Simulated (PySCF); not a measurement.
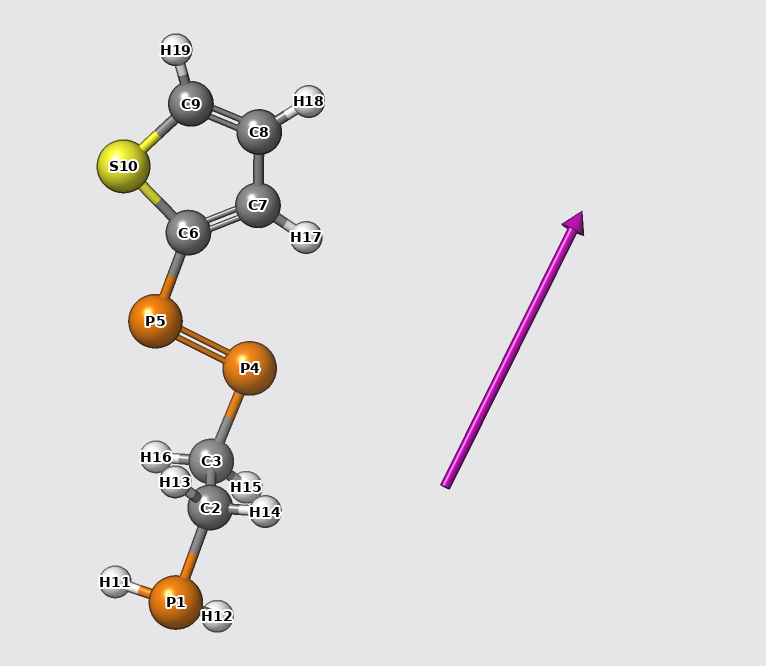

The arrow beside the molecule shows the direction of the dipole moment, from the negative to the positive end (its length means nothing). The geometry was computed by an optimisation with GFN2-xTB. No frequency run is at hand to confirm it as a minimum. Properties computed with PBE0/pcSseg-1, gas phase (PySCF 2.14.0).

### How large is the dipole moment?

1.79 D; it points from the side of P1, H11 to the side of H18 (the outermost atoms at the two ends).

The geometry is semi-empirical. Around P such bond lengths and angles can be off by a tenth of an ångström or more and by several degrees, and values that hang on the shape move with them.

Time and hardware: the PBE0/pcSseg-1 NMR shielding run behind this (19 atoms in its input) took 70 s on one thread of Arm Neoverse V2, with a peak memory of 1.1 GiB. The host was shared with other jobs.
